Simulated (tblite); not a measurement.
**Run report: C2H3Br2Ga, geometry relaxation**

- system: C2H3Br2Ga
- method: GFN2-xTB geometry optimisation, gas phase (tblite 0.8.0)

It belongs to a series of runs on one base structure; here: H on C replaced by Br.

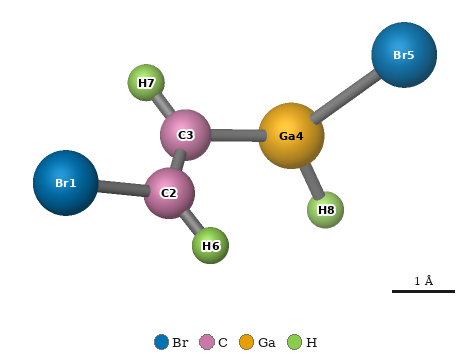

The input geometry (ball-and-stick view, seen at a tilt; atoms are numbered from 1 in the order of the input). Sticks mark near contacts.

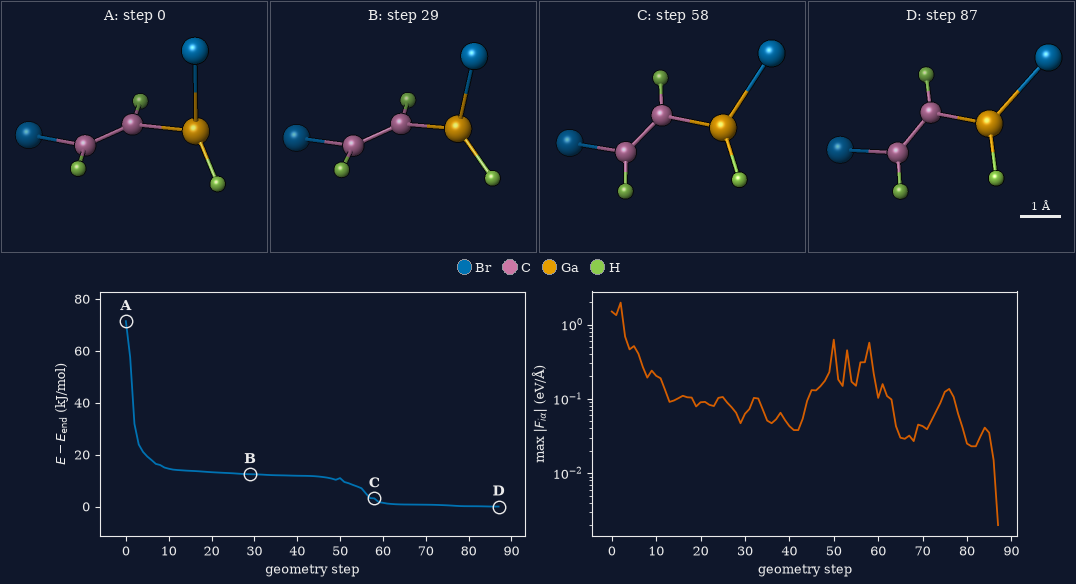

Frames of the relaxation (ball-and-stick view, seen at a tilt) above the curves, on which the letters mark them (steps are counted from 0).

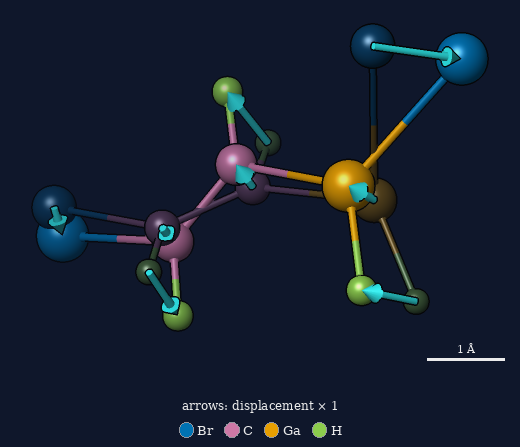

Start (faint) and end (solid) with the displacements as teal arrows, at true length (ball-and-stick view, seen at a tilt). The two geometries are laid on each other by the best rigid fit. The energy falls by 71.5 kJ/mol in 87 geometry steps. Largest force component: 1.5 eV/Å at the start, 0.002 eV/Å at the end. The atom that moves furthest after the best rigid fit is Br5 (1.40 Å). Largest moves by element: Br 1.40 Å, H 1.08 Å, Ga 0.56 Å, C 0.47 Å. Among the contacts that change: Ga4–Br5 2.606 → 2.275 Å, Br1–C2 1.931 → 1.906 Å, Ga4–H8 1.557 → 1.568 Å, C2–H6 1.093 → 1.083 Å. Among the angles that change: C3–Ga4–Br5 108.6° → 121.2°, Br1–C2–H6 120.9° → 111.9°, Br1–C2–C3 116.4° → 124.1°. (Atoms are counted from 1 in the order of the input.)

The input that produced these results follows, with the program's output.

**The input**
```
{"job": {"kind": "relax", "xc": "GFN2-xTB", "basis": "xTB"}, "charge": 0, "multiplicity": 1}
Br     3.108300     0.341300    -0.277000
C      1.256000    -0.173400    -0.460400
C      0.446200     0.167200     0.535900
Ga    -1.524700    -0.284300     0.509600
Br    -2.807700     1.660800    -0.656800
H      0.914600    -0.739700    -1.331300
H      0.756400     0.728800     1.405000
H     -2.140200    -1.691300     0.250400
```

The first line tells a small driver script what to run in tblite; the rest is the geometry in Å.

Run as:
```bash
OMP_NUM_THREADS=1 python <driver script> task.json out
```

**Log**
```
step      E/eV     max force
  0    -412.43377    2.237
  1    -412.57740    1.977
  2    -412.84409    2.243
  3    -412.92627    0.707
  4    -412.95584    0.559
  5    -412.97449    0.638
  6    -412.98870    0.551
  7    -413.00398    0.290
  8    -413.00834    0.256
  9    -413.01842    0.289
 10    -413.02312    0.277
 11    -413.02666    0.192
 12    -413.02831    0.132
 13    -413.02947    0.107
 14    -413.03068    0.105
 15    -413.03158    0.103
 16    -413.03237    0.113
 17    -413.03339    0.111
 18    -413.03465    0.116
 19    -413.03592    0.104
 20    -413.03706    0.097
 21    -413.03802    0.103
 22    -413.03889    0.096
 23    -413.03972    0.085
 24    -413.04050    0.110
 25    -413.04142    0.112
 26    -413.04262    0.101
 27    -413.04385    0.105
 28    -413.04470    0.078
 29    -413.04513    0.054
 30    -413.04547    0.065
 31    -413.04603    0.076
 32    -413.04691    0.103
 33    -413.04795    0.101
 34    -413.04872    0.078
 35    -413.04921    0.064
 36    -413.04954    0.068
 37    -413.04988    0.059
 38    -413.05036    0.066
 39    -413.05085    0.061
 40    -413.05123    0.045
 41    -413.05146    0.047
 42    -413.05170    0.057
 43    -413.05214    0.074
 44    -413.05298    0.101
 45    -413.05440    0.136
 46    -413.05636    0.160
 47    -413.05881    0.178
 48    -413.06235    0.204
 49    -413.06742    0.321
 50    -413.06069    0.640
 51    -413.07614    0.203
 52    -413.08114    0.204
 53    -413.08796    0.471
 54    -413.09416    0.183
 55    -413.10119    0.227
 56    -413.12153    0.442
 57    -413.14063    0.398
 58    -413.14169    0.607
 59    -413.15625    0.250
 60    -413.15925    0.139
 61    -413.16239    0.204
 62    -413.16397    0.123
 63    -413.16507    0.123
 64    -413.16567    0.045
 65    -413.16607    0.034
 66    -413.16620    0.029
 67    -413.16640    0.032
 68    -413.16655    0.029
 69    -413.16675    0.054
 70    -413.16692    0.044
 71    -413.16714    0.046
 72    -413.16749    0.066
 73    -413.16800    0.085
 74    -413.16864    0.096
 75    -413.16939    0.140
 76    -413.17034    0.158
 77    -413.17144    0.126
 78    -413.17234    0.077
 79    -413.17278    0.049
 80    -413.17291    0.028
 81    -413.17297    0.027
 82    -413.17308    0.028
 83    -413.17331    0.038
 84    -413.17369    0.049
 85    -413.17410    0.043
 86    -413.17429    0.017
 87    -413.17431    0.002
```

**Trajectory as extended XYZ (Å, eV, eV/Å), 26 of the 88 frames kept, from step=0 to step=87**
```
8
Properties=species:S:1:pos:R:3:forces:R:3 step=0 energy=-412.43377
Br    3.1083    0.3413   -0.2770   -0.2660  -0.2800  -0.4920
C     1.2560   -0.1734   -0.4604   -0.1380   0.2470   0.6830
C     0.4462    0.1672    0.5359   -0.4440  -0.2890  -0.1000
Ga   -1.5247   -0.2843    0.5096   -0.8580   1.4970  -1.4230
Br   -2.8077    1.6608   -0.6568    0.8490  -1.4290   0.9660
H     0.9146   -0.7397   -1.3313    0.6290   0.2890   0.2460
H     0.7564    0.7288    1.4050    0.4830   0.1550  -0.0100
H    -2.1402   -1.6913    0.2504   -0.2550  -0.1900   0.1300
8
Properties=species:S:1:pos:R:3:forces:R:3 step=3 energy=-412.92627
Br    3.0920    0.3212   -0.3128   -0.0250  -0.1150  -0.2050
C     1.2478   -0.1622   -0.4236   -0.0530  -0.0190   0.0660
C     0.4118    0.1601    0.5497   -0.2160   0.1300   0.2420
Ga   -1.5802   -0.1973    0.4056   -0.1590   0.0190  -0.6890
Br   -2.7534    1.5653   -0.5901    0.1770  -0.4520   0.3530
H     0.9622   -0.7181   -1.3122    0.2690   0.1050   0.1150
H     0.7860    0.7336    1.3966    0.0790  -0.0040  -0.0150
H    -2.1570   -1.6932    0.2620   -0.0720   0.3360   0.1320
8
Properties=species:S:1:pos:R:3:forces:R:3 step=7 energy=-413.00398
Br    3.0880    0.3017   -0.3465    0.0380  -0.0060   0.0110
C     1.2352   -0.1565   -0.3958    0.1110   0.0330  -0.0120
C     0.3871    0.1723    0.5694    0.1640  -0.0120  -0.0700
Ga   -1.5747   -0.2204    0.3074    0.2680   0.0380  -0.1040
Br   -2.7499    1.5234   -0.5474   -0.1710   0.0730   0.0120
H     1.0014   -0.7047   -1.2967   -0.1040  -0.0480   0.0090
H     0.7976    0.7376    1.4019   -0.1140   0.0440   0.1130
H    -2.1756   -1.6439    0.2830   -0.1920  -0.1210   0.0410
8
Properties=species:S:1:pos:R:3:forces:R:3 step=10 energy=-413.02312
Br    3.0969    0.2948   -0.3558    0.1420   0.0140   0.0040
C     1.2495   -0.1525   -0.3939    0.1170  -0.0060  -0.0600
C     0.4038    0.1792    0.5709    0.0850  -0.0070   0.0110
Ga   -1.5330   -0.2352    0.2579   -0.2040   0.1690  -0.0820
Br   -2.7782    1.5226   -0.5324    0.0200  -0.1430   0.0840
H     0.9982   -0.7077   -1.2892   -0.0400   0.0010   0.0460
H     0.7818    0.7445    1.4204   -0.0420   0.0040  -0.0110
H    -2.2100   -1.6362    0.2976   -0.0790  -0.0320   0.0070
8
Properties=species:S:1:pos:R:3:forces:R:3 step=14 energy=-413.03068
Br    3.1220    0.2927   -0.3605    0.0180  -0.0170   0.0010
C     1.2686   -0.1494   -0.3941    0.0080   0.0050   0.0340
C     0.4161    0.1785    0.5674   -0.0340  -0.0090  -0.0480
Ga   -1.5376   -0.2306    0.2323    0.0520  -0.0500   0.0750
Br   -2.7951    1.5104   -0.5172   -0.0950   0.0450  -0.0060
H     0.9966   -0.7085   -1.2807    0.0810   0.0050  -0.0040
H     0.7719    0.7476    1.4247   -0.0070  -0.0150  -0.0430
H    -2.2335   -1.6313    0.3036   -0.0220   0.0350  -0.0090
8
Properties=species:S:1:pos:R:3:forces:R:3 step=17 energy=-413.03339
Br    3.1397    0.2899   -0.3609   -0.0810  -0.0210   0.0330
C     1.2807   -0.1487   -0.3921    0.0010  -0.0240  -0.0280
C     0.4168    0.1773    0.5590    0.0210   0.0160  -0.0050
Ga   -1.5395   -0.2339    0.2351    0.0090   0.1050   0.0030
Br   -2.8170    1.5089   -0.5102   -0.0090  -0.0500   0.0420
H     1.0096   -0.7082   -1.2776    0.1020  -0.0120  -0.0420
H     0.7658    0.7461    1.4182   -0.0090   0.0100  -0.0050
H    -2.2470   -1.6219    0.3041   -0.0340  -0.0250   0.0020
8
Properties=species:S:1:pos:R:3:forces:R:3 step=21 energy=-413.03802
Br    3.1528    0.2809   -0.3503    0.0330   0.0340   0.0910
C     1.2992   -0.1533   -0.3945   -0.0250  -0.0210  -0.0440
C     0.4207    0.1777    0.5411    0.0060   0.0020  -0.0060
Ga   -1.5435   -0.2193    0.2421   -0.0210  -0.0550  -0.0310
Br   -2.8589    1.4963   -0.4871   -0.0190   0.0170   0.0300
H     1.0582   -0.7128   -1.2862   -0.0350  -0.0530  -0.0560
H     0.7558    0.7475    1.4051    0.0210   0.0270   0.0000
H    -2.2753   -1.6076    0.3052    0.0390   0.0490   0.0160
8
Properties=species:S:1:pos:R:3:forces:R:3 step=24 energy=-413.04050
Br    3.1606    0.2814   -0.3287   -0.0100   0.0070   0.0510
C     1.3043   -0.1594   -0.4035    0.0100   0.0130   0.0260
C     0.4250    0.1786    0.5304   -0.0470  -0.0220  -0.0500
Ga   -1.5473   -0.2169    0.2395    0.0590   0.0050  -0.0250
Br   -2.8818    1.4915   -0.4695   -0.0150   0.0330   0.0260
H     1.0779   -0.7237   -1.2997   -0.0350   0.0150   0.0560
H     0.7540    0.7526    1.3980    0.0200  -0.0320  -0.1030
H    -2.2837   -1.5946    0.3090    0.0180  -0.0190   0.0200
8
Properties=species:S:1:pos:R:3:forces:R:3 step=28 energy=-413.04470
Br    3.1698    0.2830   -0.2764   -0.0390  -0.0310  -0.0160
C     1.3180   -0.1681   -0.4142    0.0360  -0.0100   0.0000
C     0.4207    0.1754    0.4986    0.0180   0.0210  -0.0140
Ga   -1.5459   -0.2093    0.2258   -0.0650   0.0250  -0.0360
Br   -2.9238    1.4900   -0.4287    0.0240   0.0190   0.0300
H     1.1060   -0.7386   -1.3088    0.0330   0.0090   0.0150
H     0.7559    0.7543    1.3577   -0.0320   0.0210   0.0070
H    -2.2916   -1.5773    0.3214    0.0240  -0.0530   0.0130
8
Properties=species:S:1:pos:R:3:forces:R:3 step=31 energy=-413.04603
Br    3.1699    0.2783   -0.2619    0.0710  -0.0070  -0.0060
C     1.3267   -0.1721   -0.4161   -0.0430  -0.0010   0.0130
C     0.4201    0.1774    0.4853   -0.0340   0.0160  -0.0060
Ga   -1.5524   -0.2038    0.2150    0.0210  -0.0600   0.0090
Br   -2.9372    1.4926   -0.4090   -0.0200   0.0730   0.0060
H     1.1233   -0.7428   -1.3105    0.0090  -0.0280  -0.0290
H     0.7512    0.7582    1.3448   -0.0420   0.0250   0.0120
H    -2.2924   -1.5784    0.3277    0.0370  -0.0190   0.0010
8
Properties=species:S:1:pos:R:3:forces:R:3 step=35 energy=-413.04921
Br    3.1804    0.2650   -0.2292    0.0090  -0.0180  -0.0020
C     1.3343   -0.1815   -0.4197   -0.0090   0.0210  -0.0160
C     0.4088    0.1874    0.4542   -0.0170  -0.0050   0.0030
Ga   -1.5676   -0.2043    0.1928    0.0370   0.0270   0.0180
Br   -2.9577    1.5225   -0.3640    0.0370  -0.0420   0.0300
H     1.1551   -0.7580   -1.3167   -0.0090  -0.0160   0.0180
H     0.7275    0.7743    1.3159   -0.0510   0.0190  -0.0210
H    -2.2717   -1.5959    0.3421    0.0030   0.0140  -0.0310
8
Properties=species:S:1:pos:R:3:forces:R:3 step=38 energy=-413.05036
Br    3.1855    0.2586   -0.2264   -0.0650  -0.0140  -0.0010
C     1.3330   -0.1792   -0.4213    0.0490  -0.0090  -0.0020
C     0.4039    0.1891    0.4488    0.0500   0.0120  -0.0160
Ga   -1.5640   -0.2032    0.1922   -0.0400  -0.0310   0.0040
Br   -2.9544    1.5240   -0.3514    0.0160  -0.0200   0.0240
H     1.1584   -0.7636   -1.3142   -0.0110  -0.0020   0.0220
H     0.7122    0.7819    1.3090   -0.0060   0.0340   0.0020
H    -2.2656   -1.5981    0.3387    0.0070   0.0300  -0.0330
8
Properties=species:S:1:pos:R:3:forces:R:3 step=42 energy=-413.05170
Br    3.1882    0.2450   -0.1995    0.0310   0.0150  -0.0070
C     1.3445   -0.1845   -0.4261   -0.0260  -0.0250   0.0260
C     0.4011    0.1967    0.4225   -0.0220   0.0210   0.0100
Ga   -1.5671   -0.2041    0.1793    0.0220   0.0070   0.0060
Br   -2.9679    1.5282   -0.3046   -0.0100   0.0070   0.0120
H     1.1802   -0.7805   -1.3126   -0.0060  -0.0160   0.0040
H     0.6878    0.8036    1.2811    0.0380   0.0250  -0.0140
H    -2.2579   -1.5950    0.3353   -0.0270  -0.0340  -0.0370
8
Properties=species:S:1:pos:R:3:forces:R:3 step=45 energy=-413.05440
Br    3.1896    0.2314   -0.1749    0.0680   0.0060  -0.0220
C     1.3526   -0.2042   -0.4181   -0.0990   0.0570  -0.0240
C     0.3962    0.2215    0.3943   -0.0340  -0.0330   0.0760
Ga   -1.5674   -0.2143    0.1768    0.0190   0.1310  -0.0330
Br   -2.9727    1.5374   -0.2383    0.0040  -0.0320   0.0260
H     1.1898   -0.8110   -1.2981    0.0390  -0.0570   0.0440
H     0.6705    0.8555    1.2386    0.0400   0.0070  -0.0350
H    -2.2496   -1.6070    0.2953   -0.0360  -0.0800  -0.0330
8
Properties=species:S:1:pos:R:3:forces:R:3 step=49 energy=-413.06742
Br    3.2168    0.1700   -0.1165   -0.1770   0.0260  -0.0540
C     1.3588   -0.2482   -0.3744    0.2290  -0.0250  -0.2240
C     0.3789    0.3101    0.3140    0.0470   0.0450   0.1400
Ga   -1.5549   -0.2290    0.1448   -0.1470  -0.1220  -0.0540
Br   -2.9860    1.5319    0.0652   -0.1380   0.1060   0.0290
H     1.2278   -0.9625   -1.1803    0.0220  -0.0590   0.2190
H     0.6145    1.0902    1.0452   -0.0080  -0.1270  -0.0260
H    -2.2468   -1.6531    0.0775    0.1710   0.1560  -0.0310
8
Properties=species:S:1:pos:R:3:forces:R:3 step=52 energy=-413.08114
Br    3.2197    0.1510   -0.0782   -0.1010   0.0810  -0.0700
C     1.3707   -0.2540   -0.3727    0.0850  -0.0430  -0.0020
C     0.3752    0.3270    0.2774    0.0430   0.0150  -0.0460
Ga   -1.5659   -0.2233    0.1133   -0.0080  -0.0590  -0.0140
Br   -3.0094    1.5276    0.1841   -0.1300   0.0930   0.0280
H     1.2560   -1.0178   -1.1281   -0.0110  -0.1260   0.0910
H     0.5987    1.1511    0.9592   -0.0280  -0.0930   0.0620
H    -2.2358   -1.6522    0.0204    0.1490   0.1310  -0.0490
8
Properties=species:S:1:pos:R:3:forces:R:3 step=56 energy=-413.12153
Br    3.2109    0.1285   -0.0190    0.1100   0.1230  -0.1130
C     1.3856   -0.2990   -0.3281   -0.3100  -0.2410   0.2030
C     0.3706    0.4005    0.1663    0.0710  -0.1020  -0.2270
Ga   -1.5751   -0.2010    0.0679    0.0420   0.2730  -0.0130
Br   -3.0568    1.4747    0.5745    0.0740  -0.1550  -0.0200
H     1.2830   -1.2332   -0.8756   -0.0190   0.1430   0.1100
H     0.5732    1.3491    0.6728   -0.0640  -0.1180   0.0630
H    -2.1823   -1.6102   -0.2834    0.0970   0.0760  -0.0040
8
Properties=species:S:1:pos:R:3:forces:R:3 step=59 energy=-413.15625
Br    3.2080    0.1568   -0.0988   -0.0700  -0.0070  -0.0510
C     1.3683   -0.3397   -0.2640   -0.0050  -0.0660   0.1330
C     0.3626    0.4258    0.1315    0.0960  -0.2130   0.0170
Ga   -1.5596   -0.1750    0.0545   -0.1180   0.2180  -0.0320
Br   -3.0650    1.4114    0.7279    0.0560  -0.1240  -0.0220
H     1.2564   -1.3350   -0.6753    0.0080   0.0530  -0.0600
H     0.5696    1.3948    0.5788   -0.0090   0.1560  -0.0040
H    -2.1312   -1.5297   -0.4791    0.0410  -0.0180   0.0190
8
Properties=species:S:1:pos:R:3:forces:R:3 step=63 energy=-413.16507
Br    3.2007    0.1690   -0.1322    0.0250  -0.0200   0.0090
C     1.3706   -0.3618   -0.2297    0.0560  -0.0790  -0.0280
C     0.3679    0.4181    0.1358   -0.0460   0.0590   0.0980
Ga   -1.5683   -0.1365    0.0218    0.0330  -0.0160   0.0020
Br   -3.0869    1.3723    0.7862   -0.0410   0.0130   0.0040
H     1.2656   -1.3676   -0.6151   -0.0260   0.0320  -0.0300
H     0.5800    1.4105    0.5416   -0.0310  -0.0010  -0.0580
H    -2.1205   -1.4946   -0.5329    0.0310   0.0120   0.0030
8
Properties=species:S:1:pos:R:3:forces:R:3 step=66 energy=-413.16620
Br    3.2033    0.1636   -0.1204   -0.0050  -0.0270  -0.0090
C     1.3711   -0.3614   -0.2337   -0.0120   0.0210   0.0140
C     0.3679    0.4166    0.1409    0.0200  -0.0150  -0.0070
Ga   -1.5658   -0.1373    0.0226   -0.0030  -0.0150   0.0100
Br   -3.0847    1.3775    0.7791   -0.0290  -0.0010  -0.0040
H     1.2614   -1.3601   -0.6352   -0.0090   0.0160  -0.0010
H     0.5724    1.4118    0.5399    0.0120   0.0100  -0.0020
H    -2.1165   -1.5014   -0.5178    0.0260   0.0110  -0.0010
8
Properties=species:S:1:pos:R:3:forces:R:3 step=70 energy=-413.16692
Br    3.2030    0.1562   -0.1376    0.0060  -0.0170   0.0030
C     1.3691   -0.3638   -0.2220    0.0050  -0.0100  -0.0430
C     0.3693    0.4198    0.1468   -0.0180   0.0330   0.0100
Ga   -1.5641   -0.1384    0.0336   -0.0020   0.0280  -0.0040
Br   -3.0946    1.3678    0.7894   -0.0110  -0.0210  -0.0070
H     1.2522   -1.3644   -0.6162   -0.0060  -0.0080   0.0140
H     0.5759    1.4218    0.5266    0.0130   0.0060   0.0190
H    -2.1017   -1.4896   -0.5452    0.0130  -0.0110   0.0090
8
Properties=species:S:1:pos:R:3:forces:R:3 step=73 energy=-413.16800
Br    3.2003    0.1450   -0.1529    0.0240  -0.0110  -0.0080
C     1.3638   -0.3625   -0.2247   -0.0150  -0.0020   0.0320
C     0.3731    0.4254    0.1612   -0.0150  -0.0190  -0.0540
Ga   -1.5622   -0.1305    0.0380    0.0170   0.0330   0.0010
Br   -3.1173    1.3559    0.7832   -0.0040  -0.0220  -0.0070
H     1.2374   -1.3663   -0.6043   -0.0130  -0.0380  -0.0270
H     0.5957    1.4253    0.5305   -0.0080   0.0670   0.0510
H    -2.0816   -1.4830   -0.5556    0.0130  -0.0090   0.0120
8
Properties=species:S:1:pos:R:3:forces:R:3 step=77 energy=-413.17144
Br    3.2015    0.0835   -0.2075   -0.0280   0.0020   0.0020
C     1.3433   -0.3526   -0.2346   -0.0160   0.0670   0.1060
C     0.3860    0.4497    0.2071    0.0330   0.0070  -0.0710
Ga   -1.5436   -0.1089    0.0545    0.0040  -0.0060   0.0030
Br   -3.1744    1.3329    0.7119   -0.0150   0.0010   0.0060
H     1.1713   -1.3446   -0.6299   -0.0220  -0.0160  -0.0390
H     0.6228    1.4390    0.6020    0.0420  -0.0430  -0.0090
H    -1.9979   -1.4895   -0.5278    0.0020  -0.0130   0.0010
8
Properties=species:S:1:pos:R:3:forces:R:3 step=80 energy=-413.17291
Br    3.1956    0.0704   -0.2084    0.0050  -0.0120   0.0100
C     1.3365   -0.3529   -0.2343   -0.0150   0.0020  -0.0060
C     0.3890    0.4574    0.2113    0.0140   0.0160  -0.0060
Ga   -1.5414   -0.1007    0.0631   -0.0100   0.0080  -0.0020
Br   -3.1989    1.3332    0.6782    0.0130  -0.0210   0.0010
H     1.1513   -1.3330   -0.6579   -0.0050   0.0250   0.0120
H     0.6474    1.4324    0.6259    0.0030  -0.0150  -0.0100
H    -1.9705   -1.4975   -0.5026   -0.0040  -0.0030   0.0020
8
Properties=species:S:1:pos:R:3:forces:R:3 step=84 energy=-413.17369
Br    3.1956    0.0472   -0.1885   -0.0040  -0.0140  -0.0070
C     1.3309   -0.3504   -0.2361   -0.0080  -0.0040   0.0290
C     0.3902    0.4744    0.1974    0.0100  -0.0300  -0.0360
Ga   -1.5400   -0.0914    0.0546    0.0020   0.0100   0.0080
Br   -3.2128    1.3110    0.7008    0.0150  -0.0190  -0.0050
H     1.1354   -1.3322   -0.6494    0.0030   0.0050  -0.0100
H     0.6627    1.4464    0.6043   -0.0180   0.0410   0.0190
H    -1.9530   -1.4958   -0.5078    0.0000   0.0100   0.0020
8
Properties=species:S:1:pos:R:3:forces:R:3 step=87 energy=-413.17431
Br    3.1965    0.0179   -0.1800    0.0000   0.0000  -0.0010
C     1.3265   -0.3498   -0.2294    0.0010  -0.0010   0.0010
C     0.3926    0.4932    0.1825   -0.0010  -0.0010  -0.0010
Ga   -1.5341   -0.0829    0.0495    0.0000   0.0000   0.0000
Br   -3.2227    1.2802    0.7308    0.0000   0.0000   0.0000
H     1.1184   -1.3325   -0.6350    0.0010  -0.0010  -0.0010
H     0.6651    1.4693    0.5816   -0.0010   0.0020   0.0010
H    -1.9332   -1.4860   -0.5246    0.0000   0.0010   0.0000
```

**Summary**

- outcome: converged
- total energy: −413.1743 eV
- hardware: 1 CPU thread, shared host
- peak memory: 0.18 GiB

Cost: the GFN2-xTB geometry optimisation behind this (8 atoms in its input) took 0.47 s (wall time) on one thread of Arm Neoverse V1. The machine was shared with other jobs.
